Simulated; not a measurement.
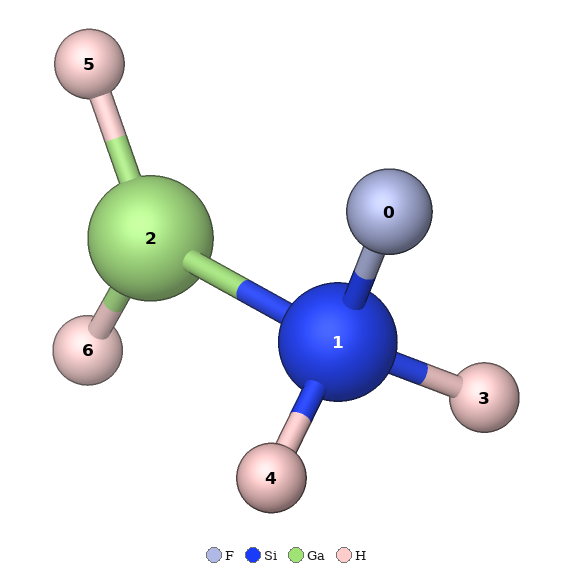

The structure as it stands in the input. Atoms are numbered from 0, in the order of the input.

Input file:

```yaml
crystal:
  periodic: [false, false, false]
  atoms:
    - {symbol: F, position_ang: [-2.135294, -0.174658, 0.502957]}
    - {symbol: Si, position_ang: [-0.881884, -0.107762, -0.505821]}
    - {symbol: Ga, position_ang: [1.212100, 0.147135, 0.675569]}
    - {symbol: H, position_ang: [-0.903989, -1.358180, -1.316488]}
    - {symbol: H, position_ang: [-1.127619, 1.030594, -1.435869]}
    - {symbol: H, position_ang: [1.294698, 0.234087, 2.240422]}
    - {symbol: H, position_ang: [2.541999, 0.228784, -0.160770]}
basis:
  gaussian: {orbitals: "6-31G*"}
hamiltonian: {xc: {name: revPBE}}
md: {timestep: 1 fs, n_steps: 30, ensemble: nvt_nose_hoover, temperature: 500, initial_velocities: maxwell_boltzmann, seed: 618}
```

Command:

```sh
dft run in.yaml --threads 2 --pin off --events-out ev --progress --plain --max-ram 4352MiB
```

Result (its end):

```
mean field -63023.73173197 eV, -2316.0794221301 hartree, gradient 1.9e-5 eV, S^2 0.000000; 1 other end points of the search recorded, 0 dependent functions left out
the calculation of the forces begins
reference -63023.73179663 eV, -2316.0794245063 hartree; 29, 29 occupied and 48, 48 virtual orbitals, 906 factors
md step    30: t =    30.00 fs  T =   190.2 K  F+E_penalty+E_count = -63023.73173197 eV  E_kin = 0.122952 eV  conserved = -63023.61351488 eV  (25 SCF iters)
Total energy: -63023.73179663 eV, -2316.0794245063 hartree
Atom 0 at    -2.349892    -0.198034     0.435319 Å, force     0.567613    -0.329367    -0.137334 eV/Å
Atom 1 at    -0.982081    -0.123217    -0.500396 Å, force     0.431770     0.227751     0.764461 eV/Å
Atom 2 at     1.309251     0.156233     0.692961 Å, force    -0.285335     0.029027    -0.160630 eV/Å
Atom 3 at    -0.877459    -1.243808    -1.479363 Å, force    -0.170311    -0.421620     0.009599 eV/Å
Atom 4 at    -1.228899     1.055655    -1.345858 Å, force     0.086137     0.611315    -0.397169 eV/Å
Atom 5 at     1.317235     0.458232     2.318443 Å, force     0.167857    -0.139547    -0.665097 eV/Å
Atom 6 at     2.710700     0.107130    -0.245257 Å, force    -0.797731     0.022441     0.586170 eV/Å
Dipole moment:     0.260810    -0.023002    -0.091456 e Å
```

Self-consistency was reached.

Time and hardware: the calculation behind this (7 atoms in its input) took 18 s (wall time) on 2 threads of Intel Xeon 6975P-C. The host was shared, and the program was a development build.
